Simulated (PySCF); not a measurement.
## Electronic structure of C6H10OSi in real space

Input file:

```
{"job": {"kind": "uv", "xc": "CAM-B3LYP", "basis": "def2-SVPD", "nstates": 8, "ntriplets": 3}, "charge": 0, "multiplicity": 1}
C      2.715907    -0.942832    -0.372064
C      1.942468     0.104234    -0.144208
C      0.633237     0.348670    -0.799534
O      0.446189     1.757273    -1.009459
C     -0.646005     2.257718    -0.423730
C     -1.488174     1.496826     0.285654
Si    -0.849819    -0.255762     0.306644
C     -1.892373    -1.588272    -0.553766
H      2.452463    -1.690637    -1.102213
H      3.634853    -1.100029     0.164817
H      2.219067     0.847484     0.591493
H      0.616992    -0.119172    -1.788800
H     -0.748435     3.320014    -0.604449
H     -2.361467     1.917216     0.747094
H     -0.352743    -0.749100     1.599557
H     -2.744269    -1.855383     0.062730
H     -2.272462    -1.250064    -1.513603
H     -1.314189    -2.491866    -0.722580
```

Command:

```sh
OMP_NUM_THREADS=1 python probes_run.py task.json out
```

Geometry: GFN2-xTB.

The calculation used CAM-B3LYP/def2-SVPD, SCF density, gas phase (PySCF).

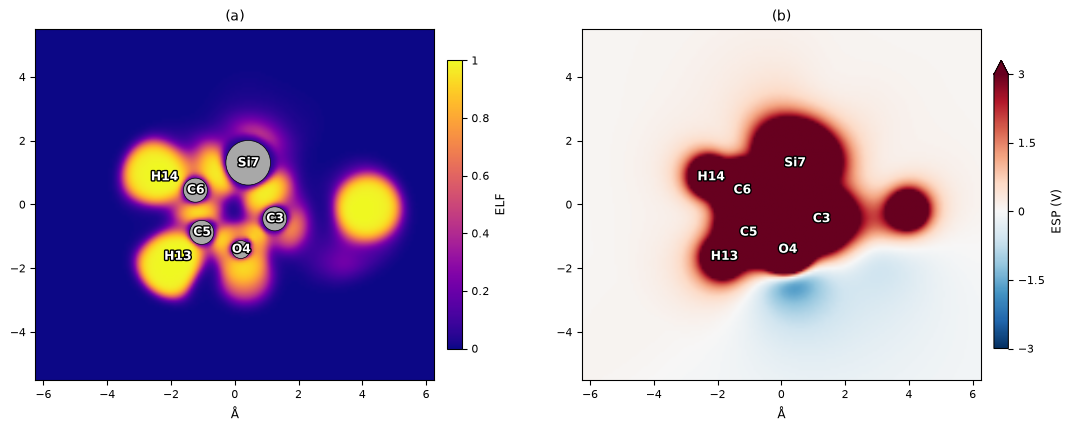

Figure 1. (a) ELF; (b) molecular electrostatic potential on the plane of atoms C5, C6 and Si7. Grey discs cover the atomic cores in the ELF map.

Question: What does the map show?

Answer: The plane passes through C, O, Si and H nuclei. C–C (1.34 Å): the ELF peaks at about 0.90 between the atoms; a short, multiple covalent bond. C–O (1.34 Å): the ELF peaks at about 0.90 between the atoms, as expected for a shared but strongly polarised pair. C–Si (1.87 Å): the ELF peaks at about 0.95 between the atoms; a covalent bond. C–H (1.07 Å): the ELF climbs to about 1 towards the hydrogen, as it does in any bond to H: a covalent bond by its length. C–O (1.44 Å): the ELF peaks at about 0.90 between the atoms (a shared but strongly polarised pair). The ELF also peaks beside O4, away from the bonds: lone-pair regions. In this plane, outside the dense part of the molecule, the potential is most negative (−1.7 V) near O4.

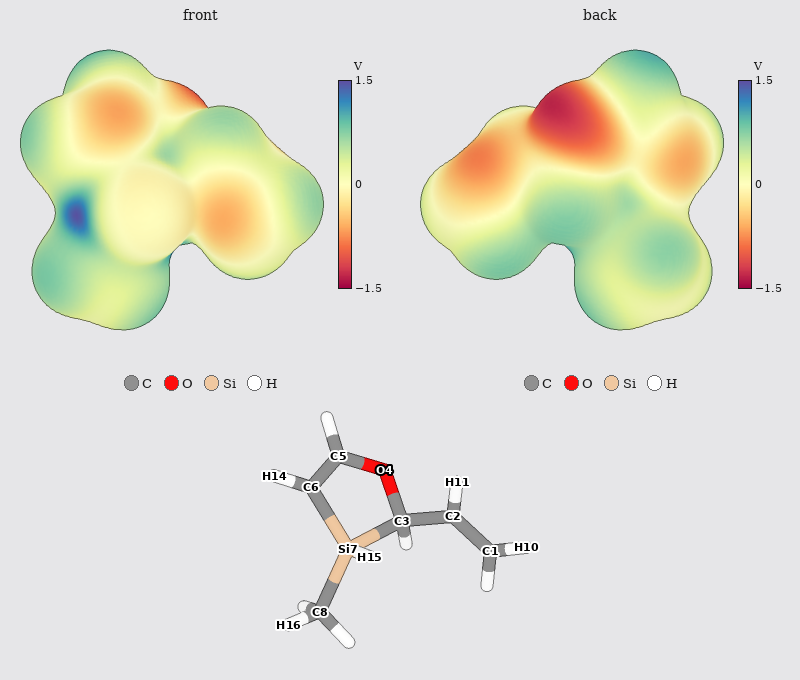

Figure 2. The molecular electrostatic potential painted on the density surface at 0.002 e/bohr³, seen from the front and from behind; the colour scale runs from red (negative) to blue (positive). The bare structure is drawn below in the same view.

Question: Which sites attract a positive test charge, and which a negative one?

Answer: A positive charge is drawn to the negative regions and a negative charge to the positive ones. The most negative region (about −1.3 V) lies over O4, the most positive (about +1.2 V) over Si7. O4 is a likely acceptor of a hydrogen bond.

Timing: the TDDFT CAM-B3LYP/def2-SVPD run behind this (18 atoms in its input) took 81 s on one thread of Arm Neoverse V2, with a peak memory of 1.1 GiB. The host was shared, so the time is rough.
